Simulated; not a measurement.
# Layer-resolved density of states of BiBr₃ bilayer

The density of states of BiBr₃ bilayer, projected onto the atoms of each layer (PBE-D3(BJ), 12 × 12 k-points in the plane). Symbols along the top name the layers, the dashed line is the valence edge. The brightest or darkest 1 % of values share one colour.

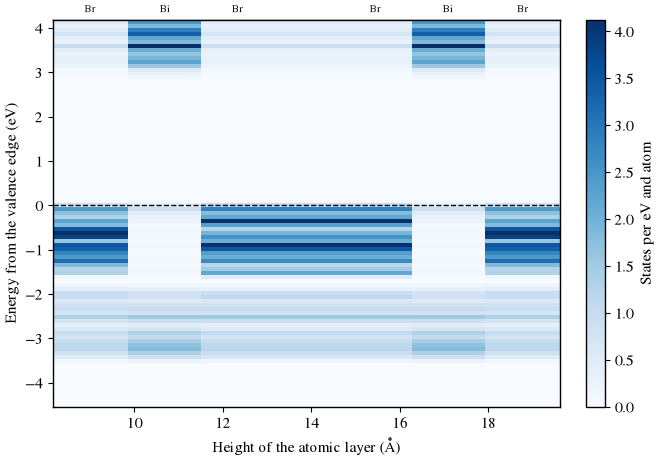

On this mesh of k-points the gap is 2.82 eV, and no layer has states in it. In the top 1 eV of the valence band the Br layers at 9.0, 12.3, 15.4 and 18.8 Å have the most states per atom (2.54 per eV), in the lowest 1 eV of the conduction band the Bi layers at 10.7 and 17.1 Å (1.67). Only some of the empty bands were computed, so the map stops below the last of them and may lack states near its top. Spin–orbit coupling is left out. Whether such a sheet can be made isn't tested here.

Measured cost: 3.7 min on 4 threads of Arm Neoverse V1, shared host (SCF, bands and DOS, PBE-D3(BJ), BiBr3, 16 atoms, k-mesh 12×12×1, cutoff 420 eV).
